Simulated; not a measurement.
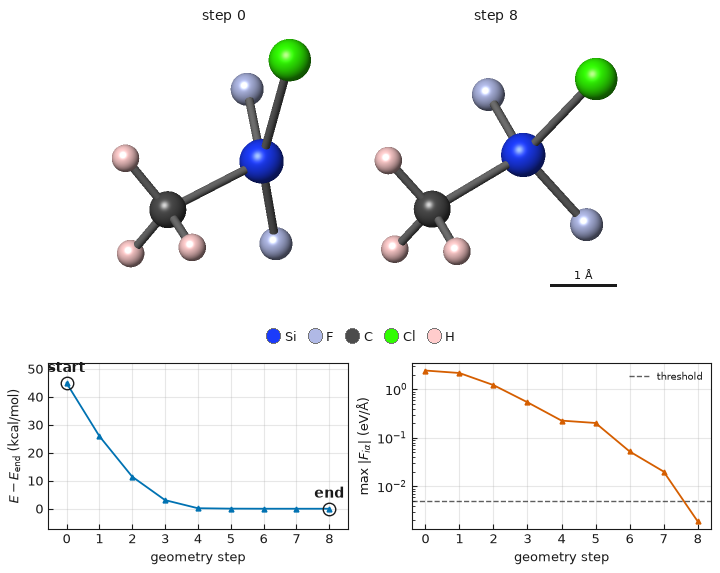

First and last geometry of a relaxation of CH3ClF2Si, with the history of the run. A ball-and-stick model, seen from a free direction.

It is one of the separated products of a reaction.

Method: RKS PBE0-D4/def2-TZVP.

Input file:
```yaml
crystal:
  periodic: [false, false, false]
  atoms:
    - {symbol: Si, position_ang: [0.146714, 0.779135, 0.520340]}
    - {symbol: F, position_ang: [1.154820, 2.003898, 0.393289]}
    - {symbol: F, position_ang: [-0.411175, 0.906834, -1.050601]}
    - {symbol: C, position_ang: [-1.492212, 0.970518, 1.352247]}
    - {symbol: Cl, position_ang: [1.180667, -0.014678, 2.333219]}
    - {symbol: H, position_ang: [-1.938107, -0.016556, 1.503498]}
    - {symbol: H, position_ang: [-2.170497, 1.565293, 0.739293]}
    - {symbol: H, position_ang: [-1.370559, 1.424154, 2.335640]}
basis:
  gaussian: {orbitals: def2-TZVP}
hamiltonian: {xc: pbe0, dispersion: d4}
relax: {f_tol: 0.005, max_steps: 200}
```

Run as
```bash
dft run in.yaml --threads 4 --pin off --events-out ev --progress --plain --max-ram 41984MiB --backend cuda --devices 0, --max-vram 37GiB
```

### Read the history and describe the run.

It converged. After 8 geometry steps the energy has fallen by 44.9 kcal/mol. The largest force component goes from 2.4 to 0.0019 eV/Å. F3 moves most after the best rigid fit: 0.79 Å. By element the largest moves are F 0.79 Å, Cl 0.67 Å, Si 0.19 Å, H 0.16 Å, C 0.12 Å. Near-neighbour distances that change, for instance: Si1–Cl5 2.233 → 2.029 Å, Si1–F3 1.672 → 1.582 Å, Si1–C4 1.848 → 1.832 Å, Si1–F2 1.591 → 1.582 Å. Among the angles between lasting bonds that change: F3–Si1–Cl5 160.8° → 107.7°, C4–Si1–Cl5 94.7° → 112.6°, F2–Si1–Cl5 92.6° → 107.7°. The run took about 15 s of wall time on a shared GPU.

Hardware used: one NVIDIA H100 GPU, with 4 threads of AMD EPYC 7R13. The host and GPU were shared, and the program was a development build.
